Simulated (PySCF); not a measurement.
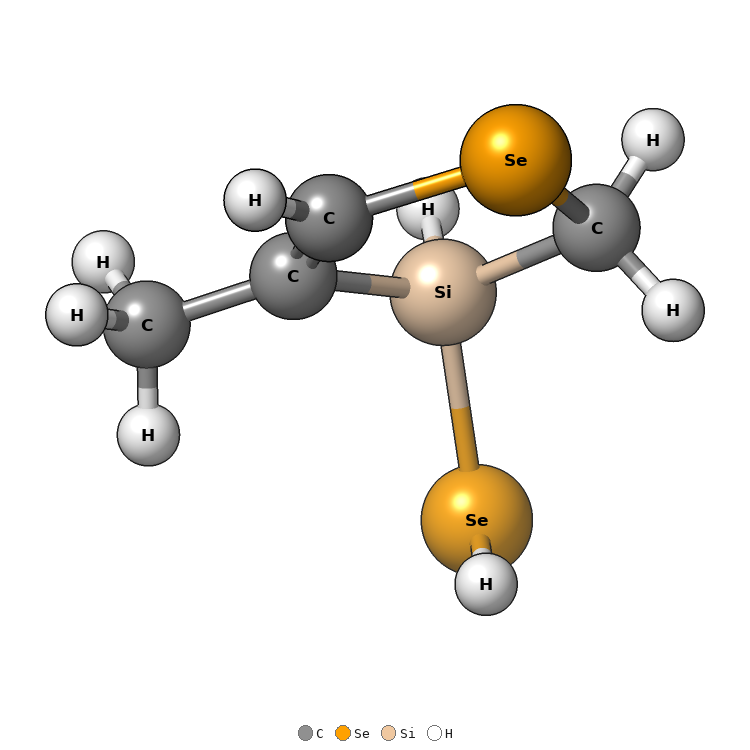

The computed structure is the end point of a GFN2-xTB optimisation. No frequency run is at hand to confirm it as a minimum. Properties computed with ωB97X-D/def2-SVPD, gas phase (PySCF 2.14.0). Excitations: vertical, linear response.

What does the calculation give?

The species is C4H8Se2Si (`CC1=C[Se]C[Si@H]1[SeH]`).
- dipole moment: 0.68 D
- HOMO energy (Kohn–Sham orbital): −7.74 eV
- LUMO energy (Kohn–Sham orbital): 1.01 eV
- HOMO–LUMO gap: 8.75 eV
- mean static polarisability: 127.5 bohr³
- lowest vertical singlet excitation: 4.40 eV
- its oscillator strength: 0.008
- brightest of the 8 lowest singlets: 4.74 eV
- its oscillator strength: 0.12

The geometry is semi-empirical. Around Se, Si such bond lengths and angles can be off by a tenth of an ångström or more and by several degrees, and values that hang on the shape move with them.

Cost: the TDDFT wB97X-D/def2-SVPD run behind this (15 atoms in its input) needed 2.5 min on one thread of Arm Neoverse N1, with a peak memory of 1.1 GiB. The host was shared, so the time is rough.
